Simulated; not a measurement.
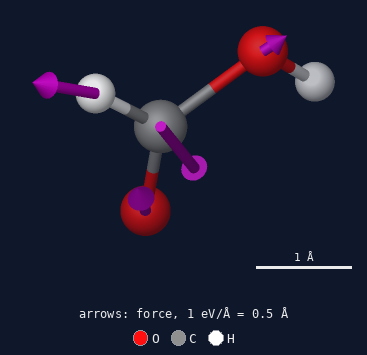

Starting geometry of CH₂O₂ (coarse preliminary run) with the computed forces as purple arrows. Style: ball-and-stick. Shown from a free direction.

The start comes from a force field.

These are results of RKS PBE-D4/def2-SVP, not measurements.

Input file:
```yaml
crystal:
  periodic: [false, false, false]
  atoms:
    - {symbol: O, position_ang: [-0.353700, -0.412500, 1.215900]}
    - {symbol: C, position_ang: [-0.252600, -0.355600, -0.003600]}
    - {symbol: O, position_ang: [0.448900, 0.595000, -0.625900]}
    - {symbol: H, position_ang: [-0.588500, -1.059800, -0.729600]}
    - {symbol: H, position_ang: [0.795800, 1.159300, 0.101700]}
basis:
  gaussian: {orbitals: def2-SVP}
hamiltonian: {xc: pbe, dispersion: d4}
relax: {f_tol: 0.03, max_steps: 200}
```

Command:
```bash
dft run in.yaml --threads 2 --pin off --events-out ev --progress --plain --max-ram 4352MiB
```

> What follows when this structure is relaxed?

It isn't relaxed: the largest force vector, on C2, is 2.87 eV/Å. The final displacements follow the starting forces only in part (cosine between the two patterns 0.55). The largest move after the best rigid fit is that of H5, 0.052 Å. Largest moves by element: H 0.052 Å, C 0.039 Å, O 0.036 Å. Among the contacts that change: C2–H4 1.066 → 1.121 Å, O1–C2 1.225 → 1.209 Å, C2–O3 1.335 → 1.349 Å. Bond angles that change, for instance: O1–C2–H4 128.4° → 125.6°, O1–C2–O3 122.7° → 125.4°. After 4 accepted moves (6 points after the start) the energy has fallen by 8.70 kJ/mol. Largest force component: 2.5 eV/Å at the start, 0.02 eV/Å at the end. The line search rejected the trial steps at points 1, 2 of the run, counted from 0. Cost: 6 s on 2 threads of AMD EPYC, with other jobs on the host.
